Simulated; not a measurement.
```xyz
11

N    -1.2209   -1.7947   -2.0172
C    -0.4201   -1.3615   -1.3161
C     0.5696   -0.7999   -0.4114
C    -0.0767    0.0057    0.6900
C    -0.2524    1.4456    0.5658
O     0.7848    0.8934    1.3667
H     1.1586   -1.6160    0.0181
H     1.2560   -0.1633   -0.9759
H    -0.7607   -0.5492    1.3292
H     0.0774    1.9446   -0.3422
H    -1.0504    1.9383    1.1136
```

Geometry: PBE0-D4/def2-TZVP.

Computed with isolated molecule in a Gaussian basis; Kohn-Sham density functional theory, functional SPW92.

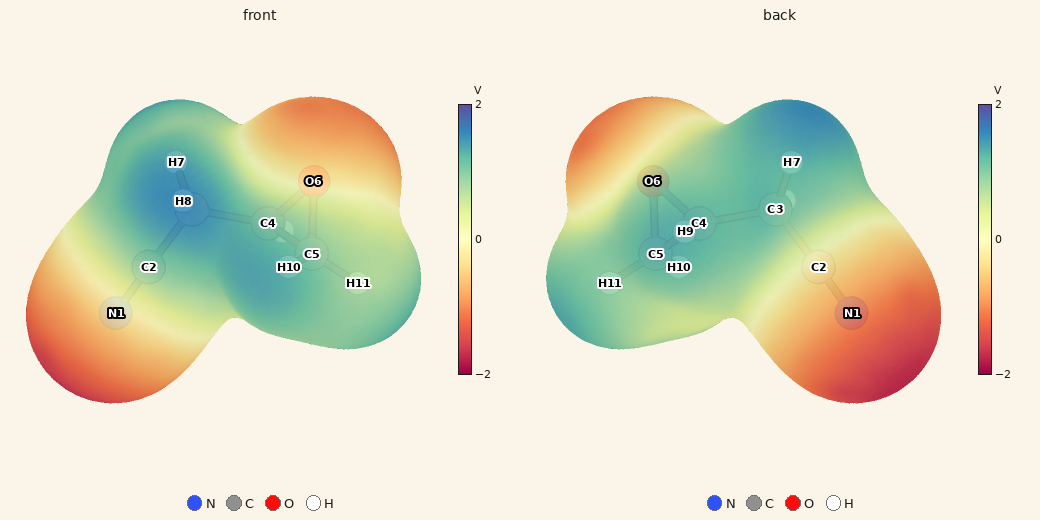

C4H5NO. The electrostatic potential painted on the density surface at 0.002 e/bohr³, seen from the front and from behind; the colour scale runs from red (negative) to blue (positive).

Q: Where is the surface potential most negative and most positive?

A: The most negative region (about −1.7 V) lies over N1, the most positive (about +1.6 V) over H7 and H8. N1 is a likely acceptor of a hydrogen bond.

Q: How polar is the molecule by this calculation?

A: Its dipole moment is 2.29 D.

The run behind this (11 atoms in its input) took 17 s on one thread of Intel Xeon Platinum 8375C (Ice Lake). Command: `dft run input.yaml --threads 1 --pin off --max-ram 2610MiB --events-out events.jsonl --progress --plain --runs-dir runs`. The host was shared, and the program was a development build.
